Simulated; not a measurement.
**Run report: Cd$_{3}$Se$_{2}$S, geometry relaxation (part 1 of 2)**

System: Cd$_{3}$Se$_{2}$S (P6₃mc, 12 atoms in the cell).
Method: DFT PBE, scalar-relativistic, plane waves, PAW, no spin polarisation.

The structure was made by a generator, so it may or may not be a known phase. Figures and captions count atoms from 1; the log counts them from 0 in places.

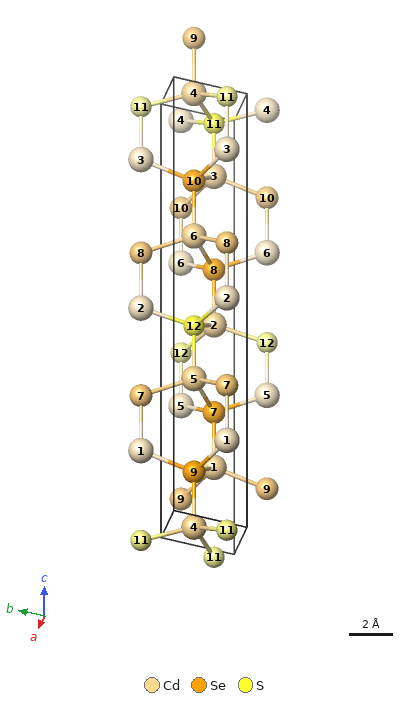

Figure 1. The structure as given in the input (ball-and-stick view of the cell of the calculation, seen at an oblique angle; neighbours outside the cell are drawn fainter; atoms are numbered from 1 in the order of the input). An atom can appear more than once, as a periodic image. Near neighbours in the periodic cell (some may lie outside the picture): Cd has 4 Se at 2.66 to 2.68 Å; Cd has 3 S at 2.61 Å and 1 Se at 2.69 Å; Cd has 1 S at 2.57 Å and 3 Se at 2.66 Å; Se has 4 Cd at 2.66 to 2.69 Å; S has 4 Cd at 2.57 to 2.61 Å.

### Input
```yaml
crystal:
  lattice:
    - [4.3197321869, 0.0, 0.0]
    - [-2.1598660934, 3.7409978114, 0.0]
    - [0.0, 0.0, 21.1479431]
  atoms:
    - { symbol: Cd, position: [0.6666666667, 0.3333333333, 0.166922] }
    - { symbol: Cd, position: [0.6666666667, 0.3333333333, 0.495619] }
    - { symbol: Cd, position: [0.6666666667, 0.3333333333, 0.838143] }
    - { symbol: Cd, position: [0.3333333333, 0.6666666667, 0.995619] }
    - { symbol: Cd, position: [0.3333333333, 0.6666666667, 0.338143] }
    - { symbol: Cd, position: [0.3333333333, 0.6666666667, 0.666922] }
    - { symbol: Se, position: [0.6666666667, 0.3333333333, 0.293832] }
    - { symbol: Se, position: [0.6666666667, 0.3333333333, 0.622771] }
    - { symbol: Se, position: [0.3333333333, 0.6666666667, 0.122771] }
    - { symbol: Se, position: [0.3333333333, 0.6666666667, 0.793832] }
    - { symbol: S, position: [0.6666666667, 0.3333333333, 0.959713] }
    - { symbol: S, position: [0.3333333333, 0.6666666667, 0.459713] }
basis:
  ecutwfc: 420
kpoints:
  mp_grid: { grid: [6, 6, 2] }
hamiltonian:
  xc: pbe
scf:
  occupations: { method: fixed }
output:
  forces: true
  stress: true
  eigenvalues: true
relax:
  adjacent_minimum: "off"
  f_tol: 0.001
  max_steps: 60
  cell: { stress_tol: 0.01 }
```

Run as:
```bash
dft run input.yaml --threads 4 --pin off --max-ram 8192MiB --backend cpu --events-out ev --progress --plain --runs-dir out
```

### Output
```
Engine: dft, x86_64-unknown-linux-gnu
Pseudopotentials: kind: paw
Pseudopotential: Cd, paw, valence charge 20, recommended cutoff 420 eV (normal), Cd.paw
Pseudopotential: Se, paw, valence charge 16, recommended cutoff 420 eV (normal), Se.paw
Pseudopotential: S, paw, valence charge 6, recommended cutoff 420 eV (normal), S.paw
Functional definition: PBE
  parameter kappa = 0.804
  parameter beta = 0.06672455060314922
  exchange = pbe_x(kappa = kappa, mu = beta*pi^2/3)
  correlation = pbe_c(beta = beta)
Crystal: 12 atoms, lattice volume = 341.753 Å³
Basis set: ecut = 420 eV, 6701 PW (Γ), exchange–correlation on 60×60×288 points (8 copies of the dense FFT grid, shifted against one another)
Bands: 118, of which v1, the nominal top of the filled ones, is band 98 counted from 1 (97 counted from 0)
Symmetry: 12 space group operations
Space group: P63mc (ITA 186), of the structure as read, at distance tolerance 7.0e-5 Å
k-points: 14 of 72
Non-local potential: Cd, projectors of the file, l = 0: 3, l = 1: 2, l = 2: 2, l = 3: 1
Non-local potential: Se, projectors of the file, l = 0: 2, l = 1: 2, l = 2: 3, l = 3: 1
Non-local potential: S, projectors of the file, l = 0: 2, l = 1: 2, l = 2: 2
PAW form: soft (Blöchl's): semilocal exchange-correlation on the pseudo side does not see the compensation charge
PAW one-centre angular grid: Cd, 590 points (default); XC on 64 Gauss nodes
PAW one-centre angular grid: Se, 590 points (default); XC on 64 Gauss nodes
PAW one-centre angular grid: S, 110 points (default); XC on 64 Gauss nodes
Initial density: superposition of atomic densities (neutral atoms: chi_scale 0, normalization atom), corrected by the library's trained network
Initial wavefunctions: pseudopotential atomic-orbital guess
Functional: x = pbe(κ = 0.804, μ = 0.2195149727645171), c = pbe(β = 0.06672455060314922)
SCF iter   1: F=—  HF=-73214.745475 eV  |F-HF|=—  |Δ(HF+E_count)|=         —  Δρ=9.47e-4  dr2=8.10e-3  ethr=1.77e-3  ⟨swp⟩=4.9  Hψ=4859  notcnv=0  defer=242
preconditioner: auto → Resta (q_TF=auto, 2.487 Å⁻¹)  ε∞=4.3  [insulator: Δε(μ)=0.590 eV  Ē_g=11.550 eV  n_scr=94 (ndim 8)  ℏωp=20.9 eV  f_vac=0.195  ε∞_Penn≈4.3]
SCF iter   2: F=—  HF=-73214.748149 eV  |F-HF|=—  |Δ(HF+E_count)|=   2.67e-3  Δρ=4.55e-4  dr2=1.56e-3  ethr=4.14e-6  ⟨swp⟩=2.0  Hψ=2688  notcnv=0  defer=252
SCF iter   3: F=—  HF=-73214.748159 eV  |F-HF|=—  |Δ(HF+E_count)|=   9.78e-6  Δρ=1.64e-4  dr2=1.62e-4  ethr=7.96e-7  ⟨swp⟩=2.0  Hψ=2389  notcnv=0  defer=252
SCF iter   4: F=—  HF=-73214.748250 eV  |F-HF|=—  |Δ(HF+E_count)|=   9.12e-5  Δρ=8.43e-5  dr2=3.52e-5  ethr=8.27e-8  ⟨swp⟩=2.1  Hψ=2336  notcnv=0  defer=198
SCF iter   5: F=—  HF=-73214.748696 eV  |F-HF|=—  |Δ(HF+E_count)|=   4.46e-4  Δρ=2.42e-5  dr2=3.04e-6  ethr=1.80e-8  ⟨swp⟩=2.0  Hψ=2217  notcnv=0  defer=191
SCF iter   6: F=—  HF=-73214.748699 eV  |F-HF|=—  |Δ(HF+E_count)|=   2.60e-6  Δρ=1.05e-5  dr2=3.63e-7  ethr=1.55e-9  ⟨swp⟩=2.0  Hψ=2497  notcnv=0  defer=191
SCF iter   7: F=-73214.748700 eV  HF=-73214.748700 eV  |F-HF|=7.27e-8  |Δ(HF+E_count)|=   6.13e-7  Δρ=4.06e-6  dr2=7.36e-8  ethr=5.10e-11  ⟨swp⟩=11.1  Hψ=8631  notcnv=0
SCF 1 converged in 7 iterations: F = -73214.748700 eV  dr2 = 7.36e-8
  greatest PAW one-centre occupation: 1.000 electrons in one spin orbital (limit 2), on the Cd atom at site 0 (counted from 0), in its partial waves of l = 0
relax step   1: F+E_penalty+E_count = -73214.74869974 eV  Δ(F+E_penalty+E_count) = +0.000e0 eV  max|allowed force component| = 1.389e-3 eV/Å  Δτ_max = 0.0000 Å  P = -0.001 GPa  Ω = 341.753 Å³  (7 SCF iters, dr2 threshold 1.00e-7 eV, accepted)
Crystal: 12 atoms, lattice volume = 341.739 Å³
Initial density: handed on by an earlier stage of this run
Initial wavefunctions: those handed on with the density
iter 1 solved again at ethr=2.08e-9 eV; its pass at ethr=3.10e-3 eV (dr2=4.08e-6 eV) is discarded
SCF iter   1: F=—  HF=-73214.748687 eV  |F-HF|=—  |Δ(HF+E_count)|=         —  Δρ=3.18e-5  dr2=4.18e-6  ethr=2.08e-9  ⟨swp⟩=2.0  Hψ=4758  notcnv=0  defer=187
preconditioner: auto → Resta (q_TF=auto, 2.487 Å⁻¹)  ε∞=4.3  [insulator: Δε(μ)=0.618 eV  Ē_g=11.540 eV  n_scr=94 (ndim 8)  ℏωp=20.9 eV  f_vac=0.193  ε∞_Penn≈4.3]
SCF iter   2: F=—  HF=-73214.748703 eV  |F-HF|=—  |Δ(HF+E_count)|=   1.58e-5  Δρ=1.37e-5  dr2=4.97e-7  ethr=2.08e-9  ⟨swp⟩=2.3  Hψ=2217  notcnv=0  defer=187
SCF iter   3: F=—  HF=-73214.748703 eV  |F-HF|=—  |Δ(HF+E_count)|=   8.23e-8  Δρ=2.80e-6  dr2=3.33e-8  ethr=2.54e-10  ⟨swp⟩=2.0  Hψ=2497  notcnv=0  defer=187
SCF iter   4: F=—  HF=-73214.748703 eV  |F-HF|=—  |Δ(HF+E_count)|=   3.04e-8  Δρ=9.93e-7  dr2=6.09e-9  ethr=1.70e-11  ⟨swp⟩=2.0  Hψ=2497  notcnv=0  defer=187
SCF iter   5: F=—  HF=-73214.748703 eV  |F-HF|=—  |Δ(HF+E_count)|=   4.10e-9  Δρ=3.95e-7  dr2=1.11e-9  ethr=3.10e-12  ⟨swp⟩=2.0  Hψ=2497  notcnv=0  defer=187
SCF iter   6: F=—  HF=-73214.748703 eV  |F-HF|=—  |Δ(HF+E_count)|=  9.60e-10  Δρ=1.74e-7  dr2=1.70e-10  ethr=1.00e-12  ⟨swp⟩=2.0  Hψ=2497  notcnv=0  defer=187
SCF iter   7: F=-73214.748703 eV  HF=-73214.748703 eV  |F-HF|=2.91e-11  |Δ(HF+E_count)|=  2.62e-10  Δρ=7.55e-8  dr2=1.99e-11  ethr=1.00e-12  ⟨swp⟩=7.0  Hψ=7024  notcnv=0
SCF 2 converged in 7 iterations: F = -73214.748703 eV  dr2 = 1.99e-11
  greatest PAW one-centre occupation: 1.000 electrons in one spin orbital (limit 2), on the Cd atom at site 5 (counted from 0), in its partial waves of l = 0
relax step   2: F+E_penalty+E_count = -73214.74870286 eV  Δ(F+E_penalty+E_count) = -3.128e-6 eV  max|allowed force component| = 1.400e-3 eV/Å  Δτ_max = 0.0004 Å  P = +0.001 GPa  Ω = 341.739 Å³  energy of the carried Pulay correction = +2.903e-6 eV  (7 SCF iters, dr2 threshold 1.21e-10 eV, accepted)
Crystal: 12 atoms, lattice volume = 341.745 Å³
iter 1 solved again at ethr=4.59e-10 eV; its pass at ethr=3.10e-3 eV (dr2=9.00e-7 eV) is discarded
SCF iter   1: F=—  HF=-73214.748685 eV  |F-HF|=—  |Δ(HF+E_count)|=         —  Δρ=1.53e-5  dr2=9.12e-7  ethr=4.59e-10  ⟨swp⟩=2.0  Hψ=4754  notcnv=0  defer=28
SCF iter   2: F=—  HF=-73214.748702 eV  |F-HF|=—  |Δ(HF+E_count)|=   1.71e-5  Δρ=6.56e-6  dr2=1.12e-7  ethr=4.59e-10  ⟨swp⟩=2.0  Hψ=2217  notcnv=0  defer=28
SCF iter   3: F=—  HF=-73214.748702 eV  |F-HF|=—  |Δ(HF+E_count)|=   2.83e-8  Δρ=1.24e-6  dr2=5.35e-9  ethr=5.70e-11  ⟨swp⟩=2.0  Hψ=2497  notcnv=0  defer=28
SCF iter   4: F=—  HF=-73214.748702 eV  |F-HF|=—  |Δ(HF+E_count)|=   2.82e-9  Δρ=4.97e-7  dr2=9.87e-10  ethr=2.73e-12  ⟨swp⟩=2.0  Hψ=2497  notcnv=0  defer=28
SCF iter   5: F=—  HF=-73214.748702 eV  |F-HF|=—  |Δ(HF+E_count)|=  1.75e-10  Δρ=1.56e-7  dr2=1.24e-10  ethr=1.00e-12  ⟨swp⟩=2.8  Hψ=2426  notcnv=0  defer=28
SCF iter   6: F=-73214.748702 eV  HF=-73214.748702 eV  |F-HF|=0.00e0  |Δ(HF+E_count)|=  5.82e-11  Δρ=6.00e-8  dr2=2.40e-11  ethr=1.00e-12  ⟨swp⟩=6.3  Hψ=6577  notcnv=0
SCF 3 converged in 6 iterations: F = -73214.748702 eV  dr2 = 2.40e-11
relax step   3: F+E_penalty+E_count = -73214.74870215 eV  Δ(F+E_penalty+E_count) = +7.097e-7 eV  max|allowed force component| = 1.044e-4 eV/Å  Δτ_max = 0.0002 Å  P = +0.000 GPa  Ω = 341.745 Å³  energy of the carried Pulay correction = +1.664e-6 eV  (6 SCF iters, dr2 threshold 1.23e-10 eV, accepted)
Initial wavefunctions: pseudopotential atomic-orbital guess (no wavefunctions were taken with the density)
iter 1 solved again at ethr=4.69e-8 eV; its pass at ethr=3.10e-3 eV (dr2=9.19e-5 eV) is discarded
SCF iter   1: F=—  HF=-73214.748247 eV  |F-HF|=—  |Δ(HF+E_count)|=         —  Δρ=1.52e-6  dr2=3.75e-9  ethr=4.69e-8  ⟨swp⟩=3.1  Hψ=8899  notcnv=0  defer=252
eigensolver tolerance schedule: the retry pair's looser diagonalisation over-reported the residual by 24478.37 of it (diagonalisation noise at 0.59 of the residual, at the tolerance the schedule requests for it); recorded, not acted on — ethr = c·dr2/N_el stays at c = 1.0e-1
preconditioner: auto → Resta (q_TF=auto, 2.487 Å⁻¹)  ε∞=4.3  [insulator: Δε(μ)=0.618 eV  Ē_g=11.545 eV  n_scr=94 (ndim 8)  ℏωp=20.9 eV  f_vac=0.193  ε∞_Penn≈4.3]
SCF iter   2: F=—  HF=-73214.748702 eV  |F-HF|=—  |Δ(HF+E_count)|=   4.55e-4  Δρ=7.24e-7  dr2=1.15e-9  ethr=1.91e-12  ⟨swp⟩=3.1  Hψ=4118  notcnv=0  defer=197
SCF iter   3: F=—  HF=-73214.748702 eV  |F-HF|=—  |Δ(HF+E_count)|=  1.60e-10  Δρ=4.86e-7  dr2=4.31e-10  ethr=1.00e-12  ⟨swp⟩=1.9  Hψ=1491  notcnv=0  defer=197
SCF iter   4: F=—  HF=-73214.748702 eV  |F-HF|=—  |Δ(HF+E_count)|=  1.16e-10  Δρ=2.74e-7  dr2=1.16e-10  ethr=1.00e-12  ⟨swp⟩=1.0  Hψ=1461  notcnv=0  defer=197
SCF iter   5: F=-73214.748702 eV  HF=-73214.748702 eV  |F-HF|=2.91e-11  |Δ(HF+E_count)|=  1.02e-10  Δρ=2.08e-8  dr2=1.54e-12  ethr=1.00e-12  ⟨swp⟩=11.4  Hψ=9936  notcnv=0
SCF 4 converged in 5 iterations: F = -73214.748702 eV  dr2 = 1.54e-12
relax step   4: F+E_penalty+E_count = -73214.74870215 eV  Δ(F+E_penalty+E_count) = -2.910e-11 eV  max|allowed force component| = 1.043e-4 eV/Å  Δτ_max = 0.0000 Å  P = +0.000 GPa  Ω = 341.745 Å³  stress off target by 2.48e-4 GPa  SCF on the basis re-selected at this cell (its energy is not comparable with the rows above)  (5 SCF iters)
```

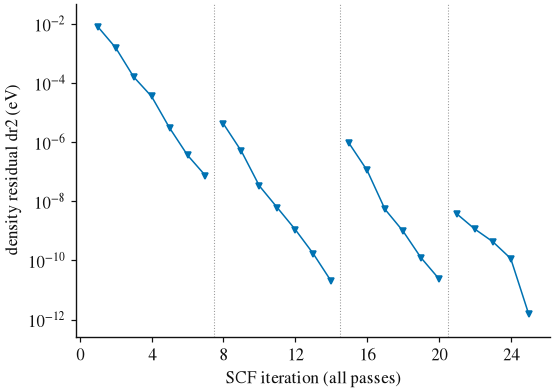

Figure 2. Convergence of the self-consistent field: density residual dr2 against the SCF iteration. The dotted lines part the SCF passes of the relaxation: geometry steps, rejected trials and re-solves on a re-selected basis. The passes take 7, 7, 6 and 5 iterations.

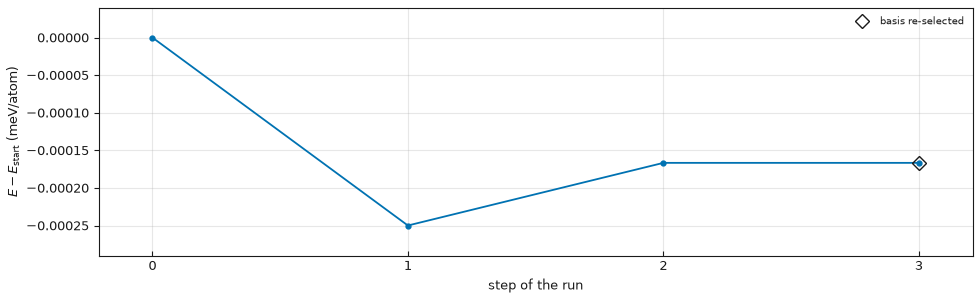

Figure 3. Progress of the relaxation, step by step (the first geometry is step 0 here and step 1 in the log). The atoms keep their places (all moves are under 0.005 Å). The lattice vectors keep their values. The space group stays P6_3mc (No. 186). After 2 geometry steps the energy has fallen by next to nothing (0.0 meV per atom). The largest force component goes from 0.0014 to 0.0001 eV/Å. The pressure goes from 0.00 to 0.00 GPa. A last SCF at the same geometry on a re-selected plane-wave basis shifts the energy by next to nothing (0.0 meV per atom). (Atoms are counted from 1 in the order of the input.)

```
basis re-selected at this cell: Δ(F+E_penalty+E_count) = -2.910e-11 eV, ΔP = -0.000 GPa vs the last step (what re-selecting the basis moved, of the pressure what is left beyond the Pulay correction that the steps carried, after the strain that the cell walked since its last selection, with what the two solves' SCF thresholds leave and, on support functions, any second-order correction that the steps lacked; it is no measure of the basis error at this ecutwfc). This SCF's stress stands 2.48e-4 GPa from its target on what of the cell is left free (relax.cell.stress_tol is 1.00e-2 GPa) and its largest allowed force component is 1.04e-4 eV/Å (relax.f_tol is 1.00e-3 eV/Å): within both
SCF converged after 5 iterations
Free energy (F): -73214.748702 eV
Harris-Foulkes:  -73214.748702 eV  (|F-HF|=2.91e-11)
Internal energy: -73214.748702 eV  (E = F + TS)
E sigma→0 (E₀):  -73214.748702 eV
Fermi energy:    6.658978 eV
--- Per-component energies (eV) ---
  E_band       = -4693.372494
  E_kinetic    = 3712.783053
  E_local      = -34946.048486  (includes V_loc(G=0)·N_el)
  E_nonlocal   = -2124.270925
  E_hartree    = 16467.739604
  E_xc         = -1668.833068
  E_vxc        = -1893.640178  (∫ρ·V_xc dr)
  E_paw        = -33347.360715  (= ΣΔE_a)
  E_vpaw       = -2377.672799  (= ΣTr[D̂ρ^β])
  E_aug_tail   = -0.002362  (compensation charges beyond the density's cutoff)
  E_ewald      = -21308.755803
  E_smearing   = -0.000000  (= −TS)
  E_closure    = -0.000000  (closes the sum)
  Σ components = -73214.748702   (vs F -73214.748702, Δ=0.00e0)
--- Forces (eV/Å), atoms counted from 1 ---
  atom   1  Cd     0.00000000     0.00000000     0.00004105
  atom   2  Cd     0.00000000     0.00000000     0.00010427
  atom   3  Cd     0.00000000     0.00000000     0.00006427
  atom   4  Cd    -0.00000000    -0.00000000     0.00010427
  atom   5  Cd    -0.00000000    -0.00000000     0.00006427
  atom   6  Cd    -0.00000000     0.00000000     0.00004105
  atom   7  Se    -0.00000000    -0.00000000    -0.00005746
  atom   8  Se     0.00000000     0.00000000    -0.00010139
  atom   9  Se    -0.00000000     0.00000000    -0.00010139
  atom  10  Se     0.00000000     0.00000000    -0.00005746
  atom  11  S      0.00000000     0.00000000    -0.00005080
  atom  12  S     -0.00000000    -0.00000000    -0.00005080
  max |Σ_I F_I| component: 1.09e-7 eV/Å
--- Stress (GPa, compression-positive) ---
        0.000248       0.000000      -0.000000
        0.000000       0.000248      -0.000000
       -0.000000      -0.000000      -0.000236
  P = ⅓ Tr σ = 0.0001 GPa (0.001 kbar)
--- Band table (eV; the first three rows and the last of 14) ---
```

Timing: the PBE cell relaxation behind this (12 atoms in its input) took 23 s on 4 threads of AMD EPYC 9R45 (Zen 5), with a peak memory of 1.3 GiB. The host was shared with other jobs. The program was a development build.
